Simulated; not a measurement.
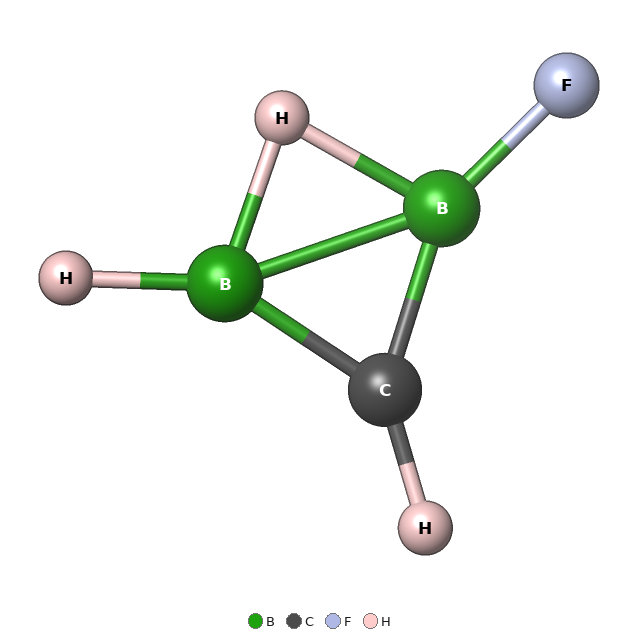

All atoms lie in one plane, which faces the viewer. The computed structure is the end point of a PBE-D4/def2-SVP optimisation. No frequency run is at hand to confirm it as a minimum.

List the symmetry elements and name the point group.

It has 1 mirror plane, so the point group is Cs. The group has 2 operations. The geometry is achiral, and symmetry allows a dipole moment.

Run time: the calculation behind this (7 atoms in its input) needed 4.6 s (wall time) on 2 threads of Intel Xeon 6975P-C. The host was shared, and the program was a development build.
